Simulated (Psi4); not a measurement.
**CHClFGeN: geometry relaxation (part 1 of 3)**

- system: CHClFGeN, SMILES N#[C][GeH]([F])[Cl]
- method: r2SCAN/def2-SVP, RKS, dispersion D4 (Psi4 1.11)

The geometry comes from this level: PBE0-D4/def2-TZVP.

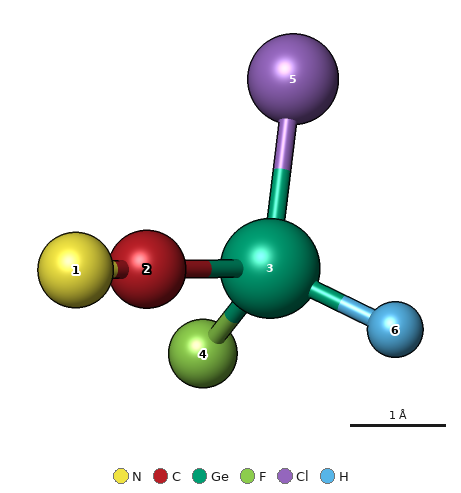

*The input geometry (ball-and-stick view, seen at a tilt; atoms are numbered from 1 in the order of the input). Sticks mark near contacts.*

Bond lengths as drawn: Cl–Ge 2.11 Å, C–Ge 1.91 Å, C–N 1.15 Å, F–Ge 1.72 Å and Ge–H 1.52 Å.

**The input (input.in)**
```
memory 1.6 GB

molecule {
  0 1
  N     -1.036900    -2.307000     0.030700
  C     -0.544000    -1.267300     0.040100
  Ge     0.237100     0.477900     0.107700
  F      1.896000     0.253800    -0.276600
  Cl    -0.627600     1.648100    -1.423900
  H      0.117300     1.130400     1.475800
  units angstrom
}

set basis def2-SVP
set geom_maxiter 60

e, wfn = optimize("r2scan-d4", return_wfn=True)
print_variables()
```

Machine: 1 thread of Intel Xeon (Granite Rapids), 64 GiB of memory available, shared host.

Launched with:
```bash
psi4 -i input.in -o input.out -n 1
```

**Log**
```
Psi4 1.11 release

gradient() will perform analytic gradient computation.

   => Loading Basis Set <=

    Name: DEF2-SVP
    Role: ORBITAL
    Keyword: BASIS

   => R2SCAN-D4(BJ,EEQ)ATM: Empirical Dispersion <=

        a1 =       0.515592
        a2 =       5.773429
       alp =      16.000000
        s6 =       1.000000
        s8 =       0.601875
        s9 =       1.000000
        ga =       3.000000
        gc =       2.000000
        wf =       6.000000

         ---------------------------------------------------------
                                   SCF
                              RKS Reference
                        1 Threads,   1525 MiB Core
         ---------------------------------------------------------

  ==> Geometry <==

    Molecular point group: c1
    Full point group: C1

    Geometry (in Angstrom), charge = 0, multiplicity = 1:

       Center              X                  Y                   Z               Mass
    ------------   -----------------  -----------------  -----------------  -----------------
         N           -1.105794177654    -2.638876480622     0.319192877839    14.003074004430
         C           -0.612894177654    -1.599176480622     0.328592877839    12.000000000000
         GE           0.168205822346     0.146023519378     0.396192877839    73.921177761000
         F            1.827105822346    -0.078076480622     0.011892877839    18.998403162730
         CL          -0.696494177654     1.316223519378    -1.135407122161    34.968852682000
         H            0.048405822346     0.798523519378     1.764292877839     1.007825032230

  Running in c1 symmetry.

  Rotational constants: A =      0.12118  B =      0.06963  C =      0.05042 [cm^-1]
  Rotational constants: A =   3632.83780  B =   2087.59149  C =   1511.54754 [MHz]
  Nuclear repulsion =  429.988124813703280

  Charge       = 0
  Multiplicity = 1
  Electrons    = 72
  Nalpha       = 36
  Nbeta        = 36

  ==> Algorithm <==

  SCF Algorithm Type is DF.
  DIIS enabled.
  MOM disabled.
  Fractional occupation disabled.
  Guess Type is SAD.
  Energy threshold   = 1.00e-08
  Density threshold  = 1.00e-08
  Integral threshold = 1.00e-12

  ==> Primary Basis <==

  Basis Set: DEF2-SVP
    Blend: DEF2-SVP
    Number of shells: 41
    Number of basis functions: 97
    Number of Cartesian functions: 104
    Spherical Harmonics?: true
    Max angular momentum: 2

  ==> DFT Potential <==

   => LibXC <=

    Version 7.1.2

   => Composite Functional: R2SCAN-D4BJEEQATM <=

    r2SCAN Meta-GGA XC Functional  (0.1021/acs.jpclett.0c02405)

    Deriv               =              1
    GGA                 =           TRUE
    Meta                =           TRUE

    Exchange Hybrid     =          FALSE
    MP2 Hybrid          =          FALSE

   => Exchange Functionals <=

    1.0000   XC_MGGA_X_R2SCAN

   => Correlation Functionals <=

    1.0000   XC_MGGA_C_R2SCAN

   => LibXC Density Thresholds  <==

    XC_MGGA_C_R2SCAN:  1.00E-15
    XC_MGGA_X_R2SCAN:  1.00E-11

   => Molecular Quadrature <=

    Radial Scheme          =       TREUTLER
    Pruning Scheme         =           NONE
    Nuclear Scheme         =       TREUTLER

    Blocking Scheme        =         OCTREE
    BS radius alpha        =              1
    Pruning alpha          =              1
    Radial Points          =             75
    Spherical Points       =            302
    Total Points           =         129020
    Total Blocks           =           1048
    Max Points             =            255
    Max Functions          =             94
    Weights Tolerance      =       1.00E-15

   => Loading Basis Set <=

    Name: (DEF2-SVP AUX)
    Role: JKFIT
    Keyword: DF_BASIS_SCF

  ==> Integral Setup <==

  DFHelper Memory: AOs need 0.049 GiB; user supplied 0.490 GiB.
  SCF_SUBTYPE=INCORE selected. In-core MEM_DF algorithm will be used.
  Using in-core AOs.

  ==> MemDFJK: Density-Fitted J/K Matrices <==

    J tasked:                   Yes
    K tasked:                    No
    wK tasked:                   No
    Memory [MiB]:               502
    Algorithm:                 Core
    Schwarz Cutoff:           1E-12
    Mask sparsity (%):       4.0812
    Fitting Condition:        1E-10

   => Auxiliary Basis Set <=

  Basis Set: (DEF2-SVP AUX)
    Blend: DEF2-UNIVERSAL-JKFIT
    Number of shells: 179
    Number of basis functions: 641
    Number of Cartesian functions: 821
    Spherical Harmonics?: true
    Max angular momentum: 5

  Cached 100.0% of DFT collocation blocks in 0.627 [GiB].

  Minimum eigenvalue in the overlap matrix is 3.9522294927E-03.
  Reciprocal condition number of the overlap matrix is 1.0026699639E-03.
    Using symmetric orthogonalization.

  ==> Pre-Iterations <==

  SCF Guess: Superposition of Atomic Densities via on-the-fly atomic UHF (no occupation information).

   -------------------------
    Irrep   Nso     Nmo
   -------------------------
     A         97      97
   -------------------------
    Total      97      97
   -------------------------

  ==> Iterations <==

                           Total Energy        Delta E     RMS |[F,P]|

   @DF-RKS iter SAD: -2726.46807911300812   -2.72647e+03   0.00000e+00
   @DF-RKS iter   1: -2728.47409287916844   -2.00601e+00   2.53370e-02 ADIIS/DIIS
   @DF-RKS iter   2: -2725.44758053791520    3.02651e+00   5.31610e-02 ADIIS/DIIS
   @DF-RKS iter   3: -2729.81672514212778   -4.36914e+00   5.08050e-03 ADIIS/DIIS
   @DF-RKS iter   4: -2729.86392230633146   -4.71972e-02   1.67833e-03 ADIIS/DIIS
   @DF-RKS iter   5: -2729.87670106656606   -1.27788e-02   4.03491e-04 ADIIS/DIIS
   @DF-RKS iter   6: -2729.87719278798568   -4.91721e-04   1.50638e-04 ADIIS/DIIS
   @DF-RKS iter   7: -2729.87726445321459   -7.16652e-05   4.81217e-05 DIIS
   @DF-RKS iter   8: -2729.87727314246831   -8.68925e-06   2.45757e-05 DIIS
   @DF-RKS iter   9: -2729.87727551374155   -2.37127e-06   6.09334e-06 DIIS
   @DF-RKS iter  10: -2729.87727569247227   -1.78731e-07   7.13906e-07 DIIS
   @DF-RKS iter  11: -2729.87727569510662   -2.63435e-09   1.29753e-07 DIIS
   @DF-RKS iter  12: -2729.87727569519529   -8.86757e-11   2.32090e-08 DIIS
   @DF-RKS iter  13: -2729.87727569519984   -4.54747e-12   5.16868e-09 DIIS
  Energy and wave function converged.

  ==> Post-Iterations <==

   Electrons on quadrature grid:
      Ntotal   =   72.0000101951 ; deviation = 1.020e-05

    Orbital Energies [Eh]
    ---------------------

    Doubly Occupied:

       1A   -398.206918     2A   -101.202014     3A    -49.672406
       4A    -44.175185     5A    -44.174839     6A    -44.173998
       7A    -24.503995     8A    -14.206951     9A    -10.102877
      10A     -9.402233    11A     -7.151323    12A     -7.143644
      13A     -7.143283    14A     -6.262530    15A     -4.417663
      16A     -4.416407    17A     -4.412841    18A     -1.243067
      19A     -1.229582    20A     -1.225944    21A     -1.224720
      22A     -1.224434    23A     -1.112369    24A     -0.889204
      25A     -0.818721    26A     -0.601154    27A     -0.474306
      28A     -0.438870    29A     -0.428605    30A     -0.387055
      31A     -0.373191    32A     -0.354475    33A     -0.348328
      34A     -0.346735    35A     -0.331741    36A     -0.324887

    Virtual:

      37A     -0.077582    38A     -0.070989    39A     -0.038471
      40A      0.030581    41A      0.047956    42A      0.104019
      43A      0.113082    44A      0.210007    45A      0.252488
      46A      0.316481    47A      0.353458    48A      0.376070
      49A      0.430930    50A      0.447648    51A      0.492822
      52A      0.548852    53A      0.569755    54A      0.574152
      55A      0.622377    56A      0.659677    57A      0.682858
      58A      0.690088    59A      0.747308    60A      0.756683
      61A      0.791883    62A      0.828845    63A      0.869465
      64A      0.884931    65A      0.892805    66A      0.952993
      67A      0.957701    68A      0.968852    69A      1.162145
      70A      1.235918    71A      1.238734    72A      1.275188
      73A      1.326989    74A      1.519053    75A      1.540987
      76A      1.591306    77A      1.618592    78A      1.670434
      79A      1.698116    80A      1.750749    81A      1.874388
      82A      2.234792    83A      2.245888    84A      2.302082
      85A      2.384255    86A      2.435194    87A      2.455034
      88A      2.561695    89A      2.750000    90A      2.868366
      91A      2.877444    92A      3.068575    93A      3.074114
      94A      3.117526    95A      3.134526    96A      3.336552
      97A      3.489042

    Final Occupation by Irrep:
              A
    DOCC [    36 ]
    NA   [    36 ]
    NB   [    36 ]

  @DF-RKS Final Energy: -2729.87727569519984

   => Energetics <=

    Nuclear Repulsion Energy =            429.9881248137032799
    One-Electron Energy =               -4649.7777553679197808
    Two-Electron Energy =                1620.2541873898778704
    DFT Exchange-Correlation Energy =    -130.3405331195448866
    Empirical Dispersion Energy =          -0.0012994113169422
    VV10 Nonlocal Energy =                  0.0000000000000000
    Total Energy =                      -2729.8772756951998417

Computation Completed

Properties will be evaluated at   0.000000,   0.000000,   0.000000 [a0]

Properties computed using the SCF density matrix

 Multipole Moments:

 ------------------------------------------------------------------------------------
     Multipole            Electronic (a.u.)      Nuclear  (a.u.)        Total (a.u.)
 ------------------------------------------------------------------------------------

 L = 1.  Multiply by 2.5417464519 to convert [e a0] to [Debye]
 Dipole X            :          2.6040485           -2.6142108           -0.0101624
 Dipole Y            :          2.6943628           -1.7438517            0.9505110
 Dipole Z            :          1.6114795           -1.0327595            0.5787200
 Magnitude           :                                                    1.1128753

 ------------------------------------------------------------------------------------

	total time  =          9 seconds =       0.15 minutes

         ------------------------------------------------------------
                                   SCF GRAD
         ------------------------------------------------------------

  ==> Geometry <==

    Molecular point group: c1
    Full point group: C1

    Geometry (in Angstrom), charge = 0, multiplicity = 1:

       Center              X                  Y                   Z               Mass
    ------------   -----------------  -----------------  -----------------  -----------------
         N           -1.105794177654    -2.638876480622     0.319192877839    14.003074004430
         C           -0.612894177654    -1.599176480622     0.328592877839    12.000000000000
         GE           0.168205822346     0.146023519378     0.396192877839    73.921177761000
         F            1.827105822346    -0.078076480622     0.011892877839    18.998403162730
         CL          -0.696494177654     1.316223519378    -1.135407122161    34.968852682000
         H            0.048405822346     0.798523519378     1.764292877839     1.007825032230

  Nuclear repulsion =  429.988124813703280

  ==> Basis Set <==

  Basis Set: DEF2-SVP
    Blend: DEF2-SVP
    Number of shells: 41
    Number of basis functions: 97
    Number of Cartesian functions: 104
    Spherical Harmonics?: true
    Max angular momentum: 2

  ==> DFJKGrad: Density-Fitted SCF Gradients <==

    Gradient:                    1
    J tasked:                  Yes
    K tasked:                   No
    wK tasked:                  No
    Integrals threads:           1
    Memory [MiB]:             1144
    Schwarz Cutoff:          1E-12
    Fitting Condition:       1E-10

   => Auxiliary Basis Set <=

  Basis Set: (DEF2-SVP AUX)
    Blend: DEF2-UNIVERSAL-JKFIT
    Number of shells: 179
    Number of basis functions: 641
    Number of Cartesian functions: 821
    Spherical Harmonics?: true
    Max angular momentum: 5

   => Molecular Quadrature <=

    Radial Scheme          =       TREUTLER
    Pruning Scheme         =           NONE
    Nuclear Scheme         =       TREUTLER

    Blocking Scheme        =         OCTREE
    BS radius alpha        =              1
    Pruning alpha          =              1
    Radial Points          =             75
    Spherical Points       =            302
    Total Points           =         129020
    Total Blocks           =           1048
    Max Points             =            255
    Max Functions          =             94
    Weights Tolerance      =       1.00E-15

  -Total Gradient:
     Atom            X                  Y                   Z
    ------   -----------------  -----------------  -----------------
       1        0.014192091641     0.030300317475     0.000407898512
       2       -0.013085662553    -0.028786880016    -0.000591130813
       3        0.002144558533     0.002184349982    -0.005343861262
       4       -0.005758363532     0.000493135338     0.001023527468
       5        0.002961835505    -0.003934213035     0.005092773765
       6       -0.000022022768     0.000247170612     0.000258640244

	total time  =          2 seconds =       0.03 minutes

    			-----------------------------------------

    			 OPTKING 3.0: for geometry optimizations

    			        with contributions from

    			-----------------------------------------

	                            ===> Fragment 1 <==

	 Z (Atomic Numbers)          Masses                          Geom
	       7.000000            14.003074         -2.08964815 -4.98675383  0.60318712
	       6.000000            12.000000         -1.15820214 -3.02200557  0.62095055
	      32.000000            73.921178          0.31786294  0.27594446  0.74869603
	       9.000000            18.998403          3.45272961 -0.14754317  0.02247428
	      17.000000            34.968853         -1.31618324  2.48730197 -2.14560850
	       1.000000             1.007825          0.09147375  1.50899076  3.33403034

	 - Coordinate -           - BOHR/RAD -       - ANG/DEG -
	 R(1,2)           =         2.174429           1.150658
	 R(2,3)           =         3.615461           1.913220
	 R(3,4)           =         3.245632           1.717515
	 R(3,5)           =         3.992143           2.112551
	 R(3,6)           =         2.873258           1.520462
	 L(1,2,3)         =         3.106720         178.001953
	 l(1,2,3)         =         3.141593         180.000000
	 B(2,3,4)         =         1.841495         105.509917
	 B(2,3,5)         =         1.888679         108.213316
	 B(2,3,6)         =         1.972604         113.021874
	 B(4,3,5)         =         1.881156         107.782304
	 B(4,3,6)         =         1.910735         109.477042
	 B(5,3,6)         =         1.963170         112.481375

	        --- Internal Coordinate Step in ANG or DEG, aJ/ANG or AJ/DEG ---
	-------------------------------------------------------------------------------
	           Coordinate      Previous         Force          Change          New
	           ----------      --------        ------          ------        ------
	               R(1,2)       1.15066        0.27480        0.01315       1.16381
	               R(2,3)       1.91322        0.01324        0.00447       1.91769
	               R(3,4)       1.71751        0.04848        0.00917       1.72668
	               R(3,5)       2.11255        0.05757        0.01512       2.12767
	               R(3,6)       1.52046       -0.00146       -0.00058       1.51988
	             L(1,2,3)     178.00195        0.00002        0.06844     178.07039
	             l(1,2,3)     180.00000        0.00002        0.05570     180.05570
	             B(2,3,4)     105.50992        0.00008        0.28178     105.79169
	             B(2,3,5)     108.21332        0.00005        0.18421     108.39752
	             B(2,3,6)     113.02187       -0.00006       -0.23761     112.78426
	             B(4,3,5)     107.78230        0.00004        0.15169     107.93399
	             B(4,3,6)     109.47704       -0.00007       -0.26408     109.21296
	             B(5,3,6)     112.48138       -0.00003       -0.07582     112.40556
	-------------------------------------------------------------------------------

	                                 ==> Convergence Check <==

	Measures of convergence in internal coordinates in au.

	Criteria marked as inactive (o), active & met (*), and active & unmet ( ).
```

The Psi4 run behind this (6 atoms in its input) needed 25 s on one thread of Intel Xeon 6975P-C (Granite Rapids). The machine was shared with other jobs.
